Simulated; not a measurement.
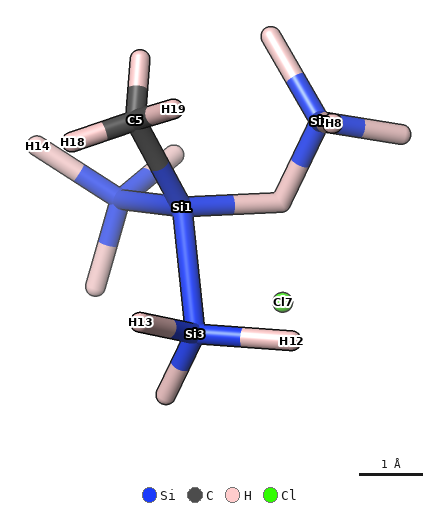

CH13ClSi4, before the saddle-point search. The picture is a stick view, seen from a free direction.

The calculation used RKS B3LYP-D4/def2-TZVP.

The input:
```yaml
crystal:
  periodic: [false, false, false]
  atoms:
    - {symbol: Si, position_ang: [-0.233441, -0.004397, -0.245914]}
    - {symbol: Si, position_ang: [1.780252, -0.128354, 1.385797]}
    - {symbol: Si, position_ang: [-0.203604, 1.908128, -1.552754]}
    - {symbol: Si, position_ang: [-2.190177, -0.662316, 0.882279]}
    - {symbol: C, position_ang: [0.524001, -1.538285, -1.147128]}
    - {symbol: H, position_ang: [0.501533, 0.680957, 1.094377]}
    - {symbol: Cl, position_ang: [-0.815418, 2.052479, 1.521126]}
    - {symbol: H, position_ang: [2.839837, 0.049113, 0.338196]}
    - {symbol: H, position_ang: [1.478412, -1.712330, 1.718334]}
    - {symbol: H, position_ang: [2.163354, 0.662239, 2.548965]}
    - {symbol: H, position_ang: [-1.347101, 2.506512, -1.550485]}
    - {symbol: H, position_ang: [1.073912, 2.768063, -1.082257]}
    - {symbol: H, position_ang: [0.075452, 1.362566, -2.975796]}
    - {symbol: H, position_ang: [-2.651952, -2.055962, 0.263373]}
    - {symbol: H, position_ang: [-1.921349, -0.901319, 2.286440]}
    - {symbol: H, position_ang: [-3.258772, 0.344262, 0.574179]}
    - {symbol: H, position_ang: [0.672119, -2.366683, -0.473566]}
    - {symbol: H, position_ang: [-0.153340, -1.721605, -1.982783]}
    - {symbol: H, position_ang: [1.600472, -1.370612, -1.490186]}
basis:
  gaussian: {orbitals: def2-TZVP}
hamiltonian: {xc: {name: B3LYP}, dispersion: d4}
saddle:
  f_tol: 0.1
  max_steps: 40
  mode_guess:
    - [-0.1982, 0.0777, -0.0759]
    - [0.1035, 0.0519, 0.1219]
    - [-0.0299, 0.0687, -0.0010]
    - [-0.0727, 0.0254, 0.0296]
    - [0.0112, 0.0774, 0.0895]
    - [0.4310, -0.6598, -0.3027]
    - [-0.2693, 0.0532, -0.1584]
    - [-0.0208, -0.0256, -0.0168]
    - [-0.0113, 0.0274, 0.0151]
    - [0.1696, 0.0375, 0.0834]
    - [-0.0308, 0.0427, -0.0289]
    - [0.0067, -0.0069, 0.0166]
    - [-0.0027, 0.0250, 0.0038]
    - [-0.0406, 0.0119, 0.0043]
    - [-0.0061, -0.0176, 0.0025]
    - [-0.0619, 0.0082, 0.0036]
    - [-0.0156, 0.0557, 0.0606]
    - [0.0313, 0.0762, 0.0709]
    - [0.0066, 0.0711, 0.0820]
```

Command:
```bash
dft run in.yaml --threads 4 --pin off --events-out ev --progress --plain --max-ram 66560MiB --backend cuda --devices 0, --max-vram 37GiB
```

Question: What does the optimiser find from here?

Answer: Over 8 geometry steps the energy falls by 1.150 eV. The largest force component goes from 6.2 to 0.013 eV/Å. H9 moves most after the best rigid fit: 0.20 Å. By element the largest moves are H 0.20 Å, Cl 0.17 Å, Si 0.08 Å, C 0.05 Å. Near-neighbour distances that change, for instance: Si3–H11 1.291 → 1.475 Å, Si2–H9 1.646 → 1.476 Å, Si4–Cl7 3.109 → 3.278 Å, Si1–Cl7 2.773 → 2.939 Å. Bond angles that change, for instance: H17–C5–H19 99.8° → 109.2°, H17–C5–H18 115.8° → 107.4°, H18–C5–H19 112.3° → 107.4°. The run took about 250 s of wall time on a shared GPU.

Final geometry:

```xyz
19

Si   -0.2419   -0.0795   -0.2773
Si    1.8218   -0.1609    1.4223
Si   -0.1574    1.8577   -1.5872
Si   -2.2196   -0.6802    0.8187
C     0.5735   -1.5552   -1.1414
H     0.4230    0.7017    1.1221
Cl   -0.6981    2.1062    1.6337
H     2.8517   -0.0154    0.3751
H     1.6081   -1.5754    1.7858
H     2.1181    0.6670    2.6025
H    -1.4365    2.5875   -1.5083
H     0.9905    2.6902   -1.1712
H     0.0697    1.4287   -2.9967
H    -2.6839   -1.9666    0.2253
H    -1.9416   -0.9107    2.2520
H    -3.2565    0.3475    0.6080
H     0.6387   -2.4456   -0.5156
H    -0.0843   -1.7940   -1.9850
H     1.5590   -1.3306   -1.5505
```

The end point in the same view:

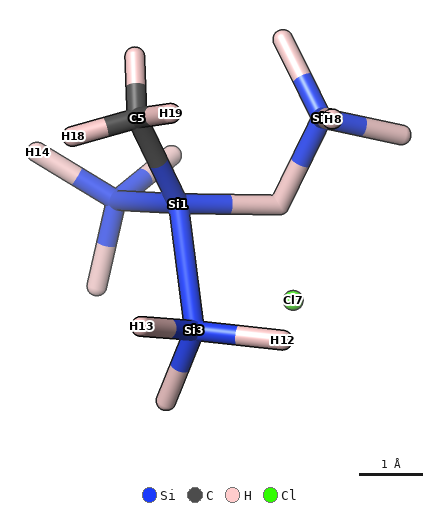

Hardware: one NVIDIA H100 GPU, with 4 threads of AMD EPYC 7R13. The host and GPU were shared with other jobs. The program was a development build.
